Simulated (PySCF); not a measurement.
**Property calculation, with input and output: C2H5Al**

System: C2H5Al (AlH2(vinyl)).
Method: B3LYP/aug-cc-pVDZ, RKS (PySCF 2.14.0).

The geometry comes from this level: GFN2-xTB.

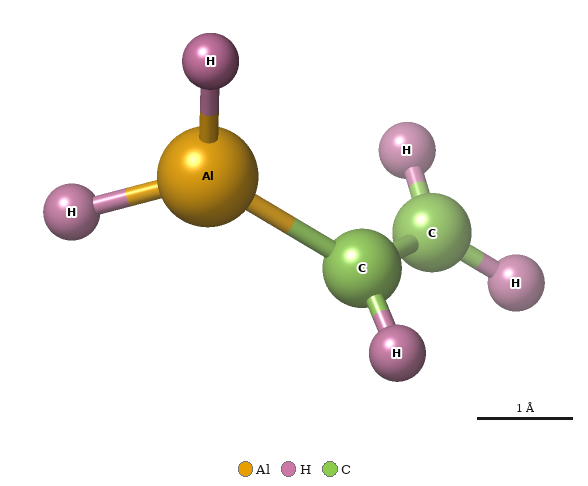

Fig. 1: The input geometry (ball-and-stick view, seen at a tilt). Sticks mark near contacts. Bond lengths as drawn: Al–C 1.98 Å, Al–H 1.55 Å, C–C 1.34 Å and C–H 1.08 to 1.10 Å.

Summary:

| quantity | value |
| --- | --- |
| outcome | converged |
| total energy | −321.626438 hartree |
| basis functions | 118 |
| HOMO | −7.46 eV |
| LUMO | −1.80 eV |
| dipole moment | 0.69 D |
| hardware | 1 thread of Arm Neoverse V2, 24 GiB of memory available, shared host |
| wall time | 42 s |
| peak memory | 0.65 GiB |

Input file (input.py):
```python
import numpy
from pyscf import gto, scf, dft, lo

system = gto.Mole()
system.atom = '''
Al     0.757880     1.243210    -0.412700
H      2.305620     1.330790    -0.372710
H      0.067510     2.631930    -0.426090
C     -0.236320    -0.470400    -0.432500
C     -0.683170    -1.072300     0.678100
H     -0.464670    -1.005660    -1.362180
H     -0.522550    -0.646370     1.659470
H     -1.224290    -2.011190     0.668610
'''
system.charge = 0
system.basis = 'aug-cc-pvdz'
system.spin = 0
system.verbose = 3
system.max_memory = 1860
system.build()

mf = dft.RKS(system, xc='b3lyp')
mf.conv_tol = 1e-10
mf.grids.level = 7
mf.kernel()
if not mf.converged:
    mf = mf.newton().run(mf.mo_coeff, mf.mo_occ)

e_final = mf.e_tot
print('Final energy', e_final)
dip = mf.dip_moment()
pop, q = mf.mulliken_pop()
quad = mf.quad_moment()
occ = mf.mo_coeff[:, mf.mo_occ > 0]
iaos = lo.vec_lowdin(lo.iao.iao(system, occ), mf.get_ovlp())
c = iaos.T @ mf.get_ovlp() @ occ
pop_iao, q_iao = scf.hf.mulliken_pop(lo.iao.reference_mol(system), (c * mf.mo_occ[mf.mo_occ > 0]) @ c.T, numpy.eye(c.shape[0]), verbose=0)
print('IAO charges', numpy.round(q_iao, 4))
```

Run as:
```bash
OMP_NUM_THREADS=1 python input.py
```

The program's output:
```
converged SCF energy = -321.626437969868
Final energy -321.62643796986845
Dipole moment(X, Y, Z, Debye): -0.34450, -0.58983, -0.05550
 ** Mulliken pop  **
pop of  0 Al 1s           2.00054
pop of  0 Al 2s           2.05036
pop of  0 Al 3s           0.74100
pop of  0 Al 4s           0.35468
pop of  0 Al 5s           0.03467
pop of  0 Al 2px          2.01094
pop of  0 Al 2py          2.01234
pop of  0 Al 2pz          2.00757
pop of  0 Al 3px          0.54834
pop of  0 Al 3py          0.56523
pop of  0 Al 3pz          0.00340
pop of  0 Al 4px          0.29356
pop of  0 Al 4py          0.22248
pop of  0 Al 4pz         -0.01435
pop of  0 Al 5px          0.01008
pop of  0 Al 5py          0.00604
pop of  0 Al 5pz         -0.00089
pop of  0 Al 3dxy         0.09101
pop of  0 Al 3dyz         0.00351
pop of  0 Al 3dz^2        0.00944
pop of  0 Al 3dxz         0.00109
pop of  0 Al 3dx2-y2      0.11893
pop of  0 Al 4dxy         0.01000
pop of  0 Al 4dyz        -0.00864
pop of  0 Al 4dz^2        0.00197
pop of  0 Al 4dxz        -0.00247
pop of  0 Al 4dx2-y2      0.03338
pop of  1 H 1s            0.73510
pop of  1 H 2s            0.15844
pop of  1 H 3s           -0.06778
pop of  1 H 2px           0.00708
pop of  1 H 2py           0.00059
pop of  1 H 2pz           0.00001
pop of  1 H 3px          -0.00445
pop of  1 H 3py           0.01300
pop of  1 H 3pz          -0.00001
pop of  2 H 1s            0.73494
pop of  2 H 2s            0.15941
pop of  2 H 3s           -0.06803
pop of  2 H 2px           0.00171
pop of  2 H 2py           0.00596
pop of  2 H 2pz           0.00001
pop of  2 H 3px           0.00797
pop of  2 H 3py           0.00057
pop of  2 H 3pz           0.00001
pop of  3 C 1s            2.02076
pop of  3 C 2s            0.66404
pop of  3 C 3s            0.65917
pop of  3 C 4s            0.08220
pop of  3 C 2px           0.59263
pop of  3 C 2py           0.70935
pop of  3 C 2pz           0.74343
pop of  3 C 3px           0.27574
pop of  3 C 3py           0.11106
pop of  3 C 3pz          -0.17709
pop of  3 C 4px           0.01565
pop of  3 C 4py          -0.01193
pop of  3 C 4pz           0.09415
pop of  3 C 3dxy          0.00372
pop of  3 C 3dyz          0.01201
pop of  3 C 3dz^2         0.01233
pop of  3 C 3dxz          0.00753
pop of  3 C 3dx2-y2       0.00316
pop of  3 C 4dxy          0.01425
pop of  3 C 4dyz         -0.06384
pop of  3 C 4dz^2        -0.02183
pop of  3 C 4dxz         -0.01736
pop of  3 C 4dx2-y2       0.01275
pop of  4 C 1s            2.02000
pop of  4 C 2s            0.67281
pop of  4 C 3s            0.53854
pop of  4 C 4s           -0.26944
pop of  4 C 2px           0.60266
pop of  4 C 2py           0.69865
pop of  4 C 2pz           0.76938
pop of  4 C 3px           0.20881
pop of  4 C 3py          -0.06451
pop of  4 C 3pz          -0.25311
pop of  4 C 4px           0.00838
pop of  4 C 4py          -0.04284
pop of  4 C 4pz           0.04760
pop of  4 C 3dxy          0.00677
pop of  4 C 3dyz          0.01281
pop of  4 C 3dz^2         0.02185
pop of  4 C 3dxz          0.00703
pop of  4 C 3dx2-y2       0.00399
pop of  4 C 4dxy         -0.01821
pop of  4 C 4dyz         -0.04704
pop of  4 C 4dz^2        -0.06587
pop of  4 C 4dxz         -0.01213
pop of  4 C 4dx2-y2      -0.00461
pop of  5 H 1s            0.78066
pop of  5 H 2s            0.71794
pop of  5 H 3s            0.02161
pop of  5 H 2px           0.00643
pop of  5 H 2py           0.00893
pop of  5 H 2pz           0.01290
pop of  5 H 3px           0.00637
pop of  5 H 3py          -0.00567
pop of  5 H 3pz          -0.01594
pop of  6 H 1s            0.79475
pop of  6 H 2s            0.79070
pop of  6 H 3s            0.00923
pop of  6 H 2px           0.00594
pop of  6 H 2py           0.00676
pop of  6 H 2pz           0.01450
pop of  6 H 3px          -0.00190
pop of  6 H 3py          -0.03327
pop of  6 H 3pz          -0.02315
pop of  7 H 1s            0.78779
pop of  7 H 2s            0.76533
pop of  7 H 3s            0.01629
pop of  7 H 2px           0.00853
pop of  7 H 2py           0.01378
pop of  7 H 2pz           0.00441
pop of  7 H 3px           0.00371
pop of  7 H 3py          -0.02304
pop of  7 H 3pz          -0.04575
 ** Mulliken atomic charges  **
charge of    0Al =     -0.10421
charge of    1H =      0.15801
charge of    2H =      0.15745
charge of    3C =      0.25813
charge of    4C =      1.15848
charge of    5H =     -0.53324
charge of    6H =     -0.56356
charge of    7H =     -0.53106
Traceless quadrupole moment (Debye*A):

IAO charges [ 0.7814 -0.2231 -0.2227 -0.474  -0.2838  0.1458  0.1301  0.1462]
```

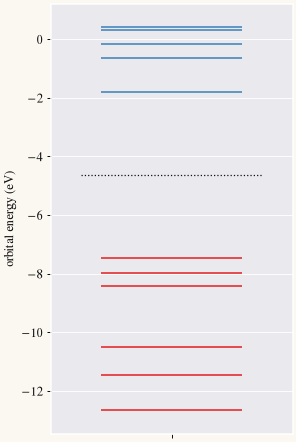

Fig. 2: Orbital energies near the frontier; the dotted line parts filled from empty levels, and levels within 0.02 eV of each other stand side by side. Highest filled −7.46 eV, lowest empty −1.80 eV, 5.66 eV apart.
